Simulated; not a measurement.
# S on YbZn (110), part 2 of 4

This session takes YbZn and sets out to cut and relax a (110) slab, then find where and how strongly S adsorbs.

DFT PBE, scalar-relativistic, plane waves, PAW.

## Step 5: Start: S, top (Yb)

The input, input.yaml:

```yaml
crystal:
  lattice:
    - [3.5883750961, 0.0, 0.0]
    - [0.0, 5.0747287277, 0.0]
    - [0.0, 0.0, 24.0747287277]
  atoms:
    - { symbol: Yb, position: [0.0, 0.5, 0.353067322] }
    - { symbol: Zn, position: [0.5, 0.0, 0.353067322] }
    - { symbol: Yb, position: [0.0, 0.0, 0.4561261591] }
    - { symbol: Zn, position: [0.5, 0.5, 0.4581591572] }
    - { symbol: Yb, position: [0.0, 0.5, 0.5631341998] }
    - { symbol: Zn, position: [0.5, 0.0, 0.5572536916] }
    - { symbol: S, position: [0.0, 0.5, 0.6844232093] }
basis:
  ecutwfc: 420
kpoints:
  mp_grid: { grid: [8, 6, 1] }
hamiltonian:
  xc: pbe
scf:
  occupations: { method: gaussian, width: 0.1 }
output:
  forces: true
  eigenvalues: true
  write_density: true
  write_potential: true
  elf: true
  volumetric_format: npy
relax:
  adjacent_minimum: "off"
  f_tol: 0.03
  max_steps: 70
  constraints: [{ sites: [0, 1] }]
efield:
  axis: 3
  dipole_correction: true
  ramp_width: 0.04
```

Run with:

```
dft run input.yaml --threads 4 --pin off --max-ram 10240MiB --backend cpu --events-out ev --progress --plain --runs-dir out
```

The log of the run:

```text
Warning: RAYON_NUM_THREADS=4 ignored (pool sized by the plan → 4); use --threads N
Engine: dft, x86_64-unknown-linux-gnu
Pseudopotentials: kind: paw
Pseudopotential: Yb, paw, valence charge 24, recommended cutoff 420 eV (normal), Yb.paw
Pseudopotential: Zn, paw, valence charge 12, recommended cutoff 420 eV (normal), Zn.paw
Pseudopotential: S, paw, valence charge 6, recommended cutoff 420 eV (normal), S.paw
Functional definition: PBE
  parameter kappa = 0.804
  parameter beta = 0.06672455060314922
  exchange = pbe_x(kappa = kappa, mu = beta*pi^2/3)
  correlation = pbe_c(beta = beta)
Crystal: 7 atoms, lattice volume = 438.402 Å³
Basis set: ecut = 420 eV, 8531 PW (Γ), exchange–correlation on 48×72×324 points (8 copies of the dense FFT grid, shifted against one another)
Bands: 69, of which v1, the nominal top of the filled ones, is band 57 counted from 1 (56 counted from 0)
Symmetry: 4 space group operations
Space group: Pmm2 (ITA 25), of the structure as read, at distance tolerance 7.6e-5 Å
k-points: 20 of 48
Non-local potential: Yb, projectors of the file, l = 0: 3, l = 1: 2, l = 2: 2, l = 3: 3
Non-local potential: Zn, projectors of the file, l = 0: 2, l = 1: 2, l = 2: 3, l = 3: 1
Non-local potential: S, projectors of the file, l = 0: 2, l = 1: 2, l = 2: 2
PAW form: soft (Blöchl's): semilocal exchange-correlation on the pseudo side does not see the compensation charge
PAW one-centre angular grid: Yb, 590 points (default); XC on 64 Gauss nodes
PAW one-centre angular grid: Zn, 590 points (default); XC on 64 Gauss nodes
PAW one-centre angular grid: S, 110 points (default); XC on 64 Gauss nodes
Initial density: superposition of atomic densities (neutral atoms: chi_scale 0, normalization atom), corrected by the library's trained network
Initial wavefunctions: pseudopotential atomic-orbital guess
Functional: x = pbe(κ = 0.804, μ = 0.2195149727645171), c = pbe(β = 0.06672455060314922)
SCF iter   1: F=—  HF=-52243.618401 eV  |F-HF|=—  |Δ(HF+E_count)|=         —  Δρ=1.76e-2  dr2=9.63e0  ethr=1.77e-3  p=-0.412 e·Å  D=-1.70e-1 V/Å  ΔV_dip=4.09 eV  dr2_dipole=3.79e0  V_vac-E_F(+/−)=7.26/3.16 eV  ⟨swp⟩=8.9  Hψ=6399  notcnv=0
efield: sawtooth ramp at fractional position 0.9987 (placed from the atoms, in the widest stretch of the axis that holds none; the zero of the levels goes with the place), width 0.0400; the density the first Hamiltonian is built on has a dipole p = -0.412 e·Å; the dipole correction subtracts the counter field D = -1.70e-1 V/Å, which shifts the + side's vacuum level by +4.09 eV against the − side's; the planar-averaged density in the ramp window peaks in size at 7.2e-6 e/Å³
preconditioner: auto → LDOS  [metal: Δε(μ)=0.008 eV  Ē_g=8.802 eV  σ=0.100 eV  W_gap=0.05  n_scr=72 (ndim 8)  ℏωp=18.4 eV  f_vac=0.564  D(μ)=8.42/eV (n_scr^D=46)  β→1.0]
SCF iter   2: F=—  HF=-52244.921022 eV  |F-HF|=—  |Δ(HF+E_count)|=    1.30e0  Δρ=1.77e-1  dr2=2.03e2  ethr=1.77e-3  p=-0.394 e·Å  D=-1.63e-1 V/Å  ΔV_dip=3.91 eV  dr2_dipole=3.02e1  V_vac-E_F(+/−)=6.61/2.69 eV  ⟨swp⟩=4.7  Hψ=3129  notcnv=0  defer=94  recentre
SCF iter   3: F=—  HF=-52243.519620 eV  |F-HF|=—  |Δ(HF+E_count)|=    1.40e0  Δρ=1.25e-2  dr2=5.18e0  ethr=1.77e-3  p=-0.401 e·Å  D=-1.66e-1 V/Å  ΔV_dip=3.99 eV  dr2_dipole=2.05e0  V_vac-E_F(+/−)=7.18/3.19 eV  ⟨swp⟩=2.9  Hψ=2275  notcnv=0
SCF iter   4: F=—  HF=-52243.436111 eV  |F-HF|=—  |Δ(HF+E_count)|=   8.35e-2  Δρ=7.80e-3  dr2=8.36e-1  ethr=1.77e-3  p=-0.388 e·Å  D=-1.60e-1 V/Å  ΔV_dip=3.86 eV  dr2_dipole=2.43e-1  V_vac-E_F(+/−)=7.11/3.25 eV  ⟨swp⟩=1.0  Hψ=1600  notcnv=0  defer=6
SCF iter   5: F=—  HF=-52243.412581 eV  |F-HF|=—  |Δ(HF+E_count)|=   2.35e-2  Δρ=3.52e-3  dr2=6.67e-2  ethr=7.33e-4  p=-0.381 e·Å  D=-1.57e-1 V/Å  ΔV_dip=3.78 eV  dr2_dipole=3.10e-4  V_vac-E_F(+/−)=7.05/3.27 eV  ⟨swp⟩=1.4  Hψ=1295  notcnv=0  defer=28
SCF iter   6: F=—  HF=-52243.414581 eV  |F-HF|=—  |Δ(HF+E_count)|=   2.00e-3  Δρ=4.79e-3  dr2=1.42e-1  ethr=5.85e-5  p=-0.385 e·Å  D=-1.59e-1 V/Å  ΔV_dip=3.83 eV  dr2_dipole=2.06e-2  V_vac-E_F(+/−)=7.13/3.30 eV  ⟨swp⟩=2.0  Hψ=1866  notcnv=0  defer=33
SCF iter   7: F=—  HF=-52243.407376 eV  |F-HF|=—  |Δ(HF+E_count)|=   7.21e-3  Δρ=2.62e-3  dr2=5.85e-2  ethr=5.85e-5  p=-0.386 e·Å  D=-1.59e-1 V/Å  ΔV_dip=3.84 eV  dr2_dipole=1.39e-2  V_vac-E_F(+/−)=7.14/3.30 eV  ⟨swp⟩=1.0  Hψ=1331  notcnv=0  defer=37
SCF iter   8: F=—  HF=-52243.406828 eV  |F-HF|=—  |Δ(HF+E_count)|=   5.47e-4  Δρ=2.46e-3  dr2=3.93e-2  ethr=5.13e-5  p=-0.386 e·Å  D=-1.60e-1 V/Å  ΔV_dip=3.84 eV  dr2_dipole=3.75e-3  V_vac-E_F(+/−)=7.13/3.29 eV  ⟨swp⟩=1.0  Hψ=1512  notcnv=0  defer=54
SCF iter   9: F=—  HF=-52243.407137 eV  |F-HF|=—  |Δ(HF+E_count)|=   3.09e-4  Δρ=2.70e-3  dr2=5.46e-2  ethr=3.45e-5  p=-0.387 e·Å  D=-1.60e-1 V/Å  ΔV_dip=3.84 eV  dr2_dipole=8.90e-3  V_vac-E_F(+/−)=7.13/3.29 eV  ⟨swp⟩=1.1  Hψ=1294  notcnv=0  defer=54
SCF iter  10: F=—  HF=-52243.405653 eV  |F-HF|=—  |Δ(HF+E_count)|=   1.48e-3  Δρ=1.62e-3  dr2=2.18e-2  ethr=3.45e-5  p=-0.388 e·Å  D=-1.60e-1 V/Å  ΔV_dip=3.85 eV  dr2_dipole=9.91e-4  V_vac-E_F(+/−)=7.14/3.28 eV  ⟨swp⟩=1.1  Hψ=1292  notcnv=0  defer=54
SCF iter  11: F=—  HF=-52243.405450 eV  |F-HF|=—  |Δ(HF+E_count)|=   2.03e-4  Δρ=1.06e-3  dr2=1.05e-2  ethr=1.91e-5  p=-0.388 e·Å  D=-1.60e-1 V/Å  ΔV_dip=3.85 eV  dr2_dipole=1.67e-3  V_vac-E_F(+/−)=7.14/3.29 eV  ⟨swp⟩=1.2  Hψ=1295  notcnv=0  defer=54
SCF iter  12: F=—  HF=-52243.405041 eV  |F-HF|=—  |Δ(HF+E_count)|=   4.09e-4  Δρ=3.21e-4  dr2=7.19e-4  ethr=9.18e-6  p=-0.388 e·Å  D=-1.60e-1 V/Å  ΔV_dip=3.85 eV  dr2_dipole=2.56e-4  V_vac-E_F(+/−)=7.14/3.28 eV  ⟨swp⟩=1.6  Hψ=1442  notcnv=0  defer=55
SCF iter  13: F=—  HF=-52243.405087 eV  |F-HF|=—  |Δ(HF+E_count)|=   4.61e-5  Δρ=5.04e-4  dr2=1.39e-3  ethr=6.31e-7  p=-0.388 e·Å  D=-1.60e-1 V/Å  ΔV_dip=3.86 eV  dr2_dipole=9.28e-5  V_vac-E_F(+/−)=7.14/3.28 eV  ⟨swp⟩=2.0  Hψ=2139  notcnv=0  defer=55
SCF iter  14: F=—  HF=-52243.405061 eV  |F-HF|=—  |Δ(HF+E_count)|=   2.62e-5  Δρ=4.89e-4  dr2=1.37e-3  ethr=6.31e-7  p=-0.388 e·Å  D=-1.60e-1 V/Å  ΔV_dip=3.86 eV  dr2_dipole=6.52e-5  V_vac-E_F(+/−)=7.13/3.28 eV  ⟨swp⟩=2.0  Hψ=1471  notcnv=0  defer=55
SCF iter  15: F=—  HF=-52243.405007 eV  |F-HF|=—  |Δ(HF+E_count)|=   5.40e-5  Δρ=1.28e-4  dr2=1.06e-4  ethr=6.31e-7  p=-0.388 e·Å  D=-1.60e-1 V/Å  ΔV_dip=3.86 eV  dr2_dipole=1.27e-5  V_vac-E_F(+/−)=7.13/3.27 eV  ⟨swp⟩=1.3  Hψ=1312  notcnv=0  defer=55
SCF iter  16: F=—  HF=-52243.405005 eV  |F-HF|=—  |Δ(HF+E_count)|=   1.45e-6  Δρ=9.02e-5  dr2=7.87e-5  ethr=9.33e-8  p=-0.388 e·Å  D=-1.60e-1 V/Å  ΔV_dip=3.86 eV  dr2_dipole=2.39e-5  V_vac-E_F(+/−)=7.13/3.27 eV  ⟨swp⟩=1.4  Hψ=1400  notcnv=0  defer=55
SCF iter  17: F=-52243.404986 eV  HF=-52243.405004 eV  |F-HF|=1.80e-5  |Δ(HF+E_count)|=   1.40e-6  Δρ=4.82e-5  dr2=1.36e-5  ethr=1.97e-8  p=-0.388 e·Å  D=-1.60e-1 V/Å  ΔV_dip=3.86 eV  dr2_dipole=1.03e-6  V_vac-E_F(+/−)=7.13/3.27 eV  ⟨swp⟩=19.9  Hψ=15887  notcnv=0
SCF 1 converged in 17 iterations: F = -52243.404986 eV  dr2 = 1.36e-5
  Residual-converged pass: ⟨swp⟩=1.0  Hψ=1460  notcnv=0  max |occ|·‖R‖ = 7.1e-9 eV (tolerance 1.0e-8 eV)  dr2=1.36e-5  dr2_onsite=5.38e-6  max |Δocc| = 2.6e-11
relax step   1: F+E_penalty+E_count = -52243.40498585 eV  Δ(F+E_penalty+E_count) = +0.000e0 eV  max|allowed force component| = 1.779e0 eV/Å  Δτ_max = 0.0000 Å  (17 SCF iters, dr2 threshold 2.25e-5 eV, accepted)
[... from here on, the SCF cycles and remarks between the steps are left out ...]
relax step   2: F+E_penalty+E_count = -52243.85303266 eV  Δ(F+E_penalty+E_count) = -4.480e-1 eV  max|allowed force component| = 1.284e0 eV/Å  Δτ_max = 0.1902 Å  (12 SCF iters, dr2 threshold 1.00e-4 eV, accepted)
relax step   3: F+E_penalty+E_count = -52243.96919077 eV  Δ(F+E_penalty+E_count) = -1.162e-1 eV  max|allowed force component| = 1.125e0 eV/Å  Δτ_max = 0.1947 Å  (13 SCF iters, dr2 threshold 1.00e-4 eV, accepted)
relax step   4: F+E_penalty+E_count = -52244.05961469 eV  Δ(F+E_penalty+E_count) = -9.042e-2 eV  max|allowed force component| = 2.717e-1 eV/Å  Δτ_max = 0.1914 Å  (13 SCF iters, dr2 threshold 1.00e-4 eV, accepted)
relax step   5: F+E_penalty+E_count = -52244.13492758 eV  Δ(F+E_penalty+E_count) = -7.531e-2 eV  max|allowed force component| = 3.106e-1 eV/Å  Δτ_max = 0.1950 Å  (16 SCF iters, dr2 threshold 4.61e-6 eV, accepted)
relax step   6: F+E_penalty+E_count = -52244.20653916 eV  Δ(F+E_penalty+E_count) = -7.161e-2 eV  max|allowed force component| = 2.597e-1 eV/Å  Δτ_max = 0.1972 Å  (13 SCF iters, dr2 threshold 6.03e-6 eV, accepted)
relax step   7: F+E_penalty+E_count = -52244.25289224 eV  Δ(F+E_penalty+E_count) = -4.635e-2 eV  max|allowed force component| = 1.893e-1 eV/Å  Δτ_max = 0.1918 Å  (10 SCF iters, dr2 threshold 4.71e-5 eV, accepted)
relax step   8: F+E_penalty+E_count = -52244.29020989 eV  Δ(F+E_penalty+E_count) = -3.732e-2 eV  max|allowed force component| = 1.392e-1 eV/Å  Δτ_max = 0.2000 Å  (12 SCF iters, dr2 threshold 1.90e-5 eV, accepted)
relax step   9: F+E_penalty+E_count = -52244.31605077 eV  Δ(F+E_penalty+E_count) = -2.584e-2 eV  max|allowed force component| = 7.691e-2 eV/Å  Δτ_max = 0.1948 Å  (13 SCF iters, dr2 threshold 1.03e-5 eV, accepted)
relax step  10: F+E_penalty+E_count = -52244.33123601 eV  Δ(F+E_penalty+E_count) = -1.519e-2 eV  max|allowed force component| = 3.519e-2 eV/Å  Δτ_max = 0.1962 Å  (16 SCF iters, dr2 threshold 1.81e-6 eV, accepted)
relax step  11: F+E_penalty+E_count = -52244.33333935 eV  Δ(F+E_penalty+E_count) = -2.103e-3 eV  max|allowed force component| = 4.561e-2 eV/Å  Δτ_max = 0.1418 Å  (17 SCF iters, accepted)
relax step  12: F+E_penalty+E_count = -52244.33378757 eV  Δ(F+E_penalty+E_count) = -4.482e-4 eV  max|allowed force component| = 2.801e-2 eV/Å  Δτ_max = 0.0268 Å  (13 SCF iters, accepted)
WARN: The output density's exchange-correlation potential varies sharply where the density is thin. Do not read a vacuum level from v_tot or v_xc, or from such a field of the output density. On a cell that repeats whose density bears no net charge and no dipole along the vacuum's axis use v_es (v_loc + v_h of the components); under efield.dipole_correction with no amplitude use v_es + v_field, which holds any external_charges[].barrier, or the levels of the report's work_function block, which leave it out; under a non-zero efield.amplitude the vacuum is tilted and has no level; on a cell that repeats and bears such a dipole with no correction it is tilted too, and efield.dipole_correction with no amplitude gives each side of its ramp a level where efield: is served; in a cell that repeats whose density bears a net charge (total_charge, or a fill off its count) it is curved and has none; of a slab under crystal.periodic whose density bears no net charge use v_es, which has a level on each side, short of where the two are joined; of another it falls or rises all the way out and has none; of a slab beside external_charges read slab_vacuum_level instead, which it has where they leave it neutral. The grid or the basis barely resolves most such structure, and the values can differ between equally converged runs; as a rule a tighter scf.convergence.dr2_threshold does not remove it. Where the density itself ripples (under the LDA too) a higher basis.ecutwfc lessens it. The files hold the spikes' plane waves up to the density's cutoff. Files: v_tot_of_output_density and the like, and their columns of v_z.tsv (output.write_potential); v_xc_of_output_density and the like, and their columns of v_comp_z.tsv (output.write_potential_components). Measured: with its Gaussian average of σ = 0.25 Å subtracted twice, the exchange-correlation potential is over 0.1 eV at 12 of the grid points where the equally averaged density (valence and model cores) is under 1e-3 e/Å³, and 0.170 eV at the most among them, at an averaged density of 5.2e-9 e/Å³. The input density's (outcome.potential() and, of a run that writes arrays, v_tot and v_xc) is over 0.1 eV, so measured, at 15 points of its own thin density, 0.160 eV at the most. See output.write_potential in the manual, Limitations
SCF converged after 13 iterations
Free energy (F): -52244.333788 eV
Harris-Foulkes:  -52244.333788 eV  (|F-HF|=4.03e-8)
Internal energy: -52244.304723 eV  (E = F + TS)
E sigma→0 (E₀):  -52244.319255 eV
Entropy (-TS):   -0.029065 eV (-4.152 meV/atom)
Fermi energy:    1.014944 eV
Dipole field:    D = -0.116395 V/Å  (p = -0.281997 e·Å, saw-weighted, corrected)
Work function:   Φ+ = 6.1033 eV   Φ− = 3.3011 eV
Levels:          The Fermi level and band energies are counted from a zero that moves with the ramp; work functions are not
--- Per-component energies (eV) ---
  E_band       = -909.773381
  E_kinetic    = 1562.152889
  E_local      = -131791.570357  (includes V_loc(G=0)·N_el)
  E_nonlocal   = 3500.807643
  E_hartree    = 63752.889741
  E_xc         = -997.512762
  E_vxc        = -851.138090  (∫ρ·V_xc dr)
  E_paw        = -28130.842535  (= ΣΔE_a)
  E_vpaw       = -821.267016  (= ΣTr[D̂ρ^β])
  E_aug_tail   = -0.001086  (compensation charges beyond the density's cutoff)
  E_efield     = 0.016411  (sawtooth field / dipole correction)
  E_vefield    = -14.525361  (∫n·V_field dr)
  E_ewald      = 39859.755334
  E_smearing   = -0.029065  (= −TS)
  E_closure    = 0.000000  (closes the sum)
  Σ components = -52244.333788   (vs F -52244.333788, Δ=0.00e0)
--- Forces (eV/Å), atoms counted from 1 ---
  atom   1  Yb    -0.00000000     0.00000000    -0.17920679
  atom   2  Zn    -0.00000000    -0.00000000     0.17427617
  atom   3  Yb     0.00000000     0.00000000     0.02800970
  atom   4  Zn    -0.00000000     0.00000000    -0.00998701
  atom   5  Yb    -0.00000000     0.00000000    -0.00826885
  atom   6  Zn    -0.00000000     0.00000000     0.01685685
  atom   7  S      0.00000000    -0.00000000    -0.02164306
  max |Σ_I F_I| component: 3.70e-5 eV/Å
--- Band table (eV; the first three rows and the last of 20) ---
  k-point 0: bands = ["-50.6135", "-50.5753", "-50.3703", "-23.1001", "-23.0306", "-22.9663", "-22.9020", "-22.8809", "-22.8106", "-22.7270", "-22.7094", "-22.6322", "-10.2990", "-6.1336", "-6.1232", "-6.0925", "-6.0848", "-6.0344", "-6.0170", "-6.0132", "-5.9878", "-5.9584", "-5.9227", "-5.7623", "-5.6888", "-5.6795", "-5.6611", "-5.6507", "-5.5243", "-3.7713", "-2.8183", "-0.9489", "-0.5655", "0.1270", "0.3409", "0.4264", "0.4392", "0.5288", "0.5446", "0.5578", "0.5706", "0.5743", "0.5766", "0.5860", "0.5906", "0.6132", "0.6241", "0.6298", "0.6325", "0.6419", "0.6530", "0.6642", "0.6778", "0.7202", "0.7721", "0.8043", "1.1022", "1.1969", "1.9017", "2.1185", "2.1462", "2.3801", "3.2409", "3.2419", "4.3797", "4.4462", "4.6673", "5.0236", "5.1836"]
[... 3 lines left out ...]
--- Relaxed structure (12 steps of the walk, 12 accepted, 0 SCFs on fresh bases) ---
  F+E_penalty+E_count = -52244.33378757 eV   max|allowed force component| = 2.801e-2 eV/Å
  atoms:
    - { symbol: Yb, position: [0.0, 0.5000000000000001, 0.353067322] }
    - { symbol: Zn, position: [0.5, 0.0, 0.353067322] }
    - { symbol: Yb, position: [6.113504075041799e-34, -8.53906210043914e-35, 0.4559769907922428] }
    - { symbol: Zn, position: [0.5, 0.5000000000000001, 0.45448084635347913] }
    - { symbol: Yb, position: [-9.04131904102118e-34, 0.5000000000000001, 0.561822321574794] }
    - { symbol: Zn, position: [0.5, -2.312662652202267e-34, 0.614236165502584] }
    - { symbol: S, position: [-6.566958983351334e-33, 0.5000000000000001, 0.6632387341120617] }
```

It took 96 s on 4 threads of AMD EPYC 9R45 (Zen 5), shared host; peak memory 1.3 GiB.

The steps of the relaxation:

```
step  energy from step 1 (eV/cell)  largest force component (eV/Å)
   1                        0.0000                          1.7788
   2                       -0.4480                          1.2836
   3                       -0.5642                          1.1246
   4                       -0.6546                          0.2717
   5                       -0.7299                          0.3106
   6                       -0.8016                          0.2597
   7                       -0.8479                          0.1893
   8                       -0.8852                          0.1392
   9                       -0.9111                          0.0769
  10                       -0.9262                          0.0352
  11                       -0.9284                          0.0456
  12                       -0.9288                          0.0280
```

Step 1 is the start.

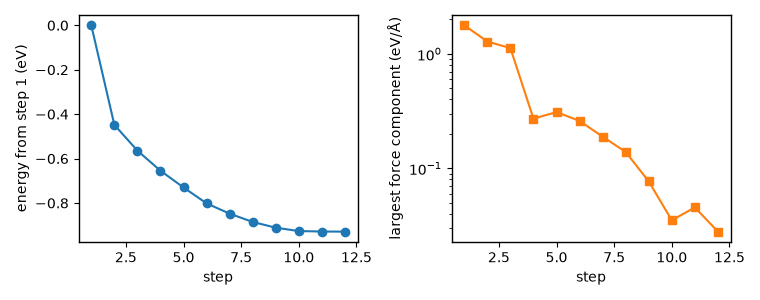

Energy and largest force along the relaxation.

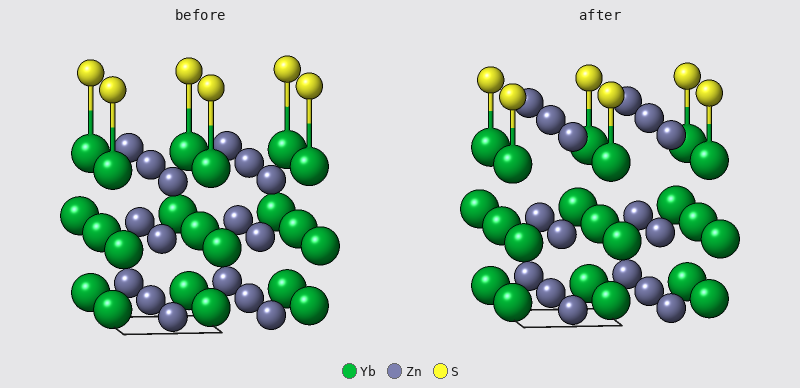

The structure before (left) and after (right) the relaxation, drawn at the same scale.

From the log: work function 6.10 eV (top face), 3.30 eV (bottom face); dipole along +c -0.282 e·Å per cell.

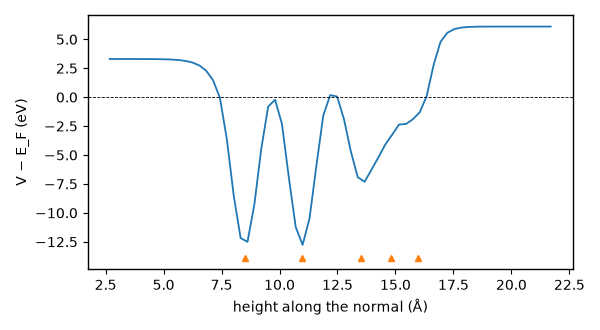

Plane-averaged electrostatic potential energy of an electron across the slab, counted from the Fermi level; triangles mark the atomic planes. The flat parts are the vacuum levels.

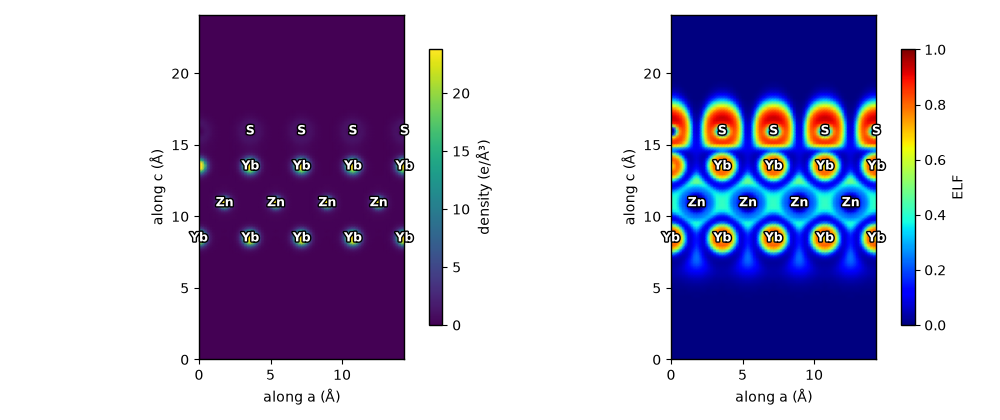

Density (left) and ELF (right) in a lattice plane of the grid's cell (edges 3.59 and 24.07 Å, at 0.500 of the third edge), which holds Yb and Zn and S. Only atoms in the plane are labelled; the density scale stops at 23.77 e/Å³. Both are smooth fields of the valence electrons: close to the nuclei they are not physical.

The highest ELF values outside the cores: 0.94 beside S, off the lines to its neighbours, 0.9 Å from S; 0.86 in the shell around S, 0.8 Å from S; 0.51 beside Zn, off the lines to its neighbours, 1.7 Å from Zn.

[end of part 2 of 4]
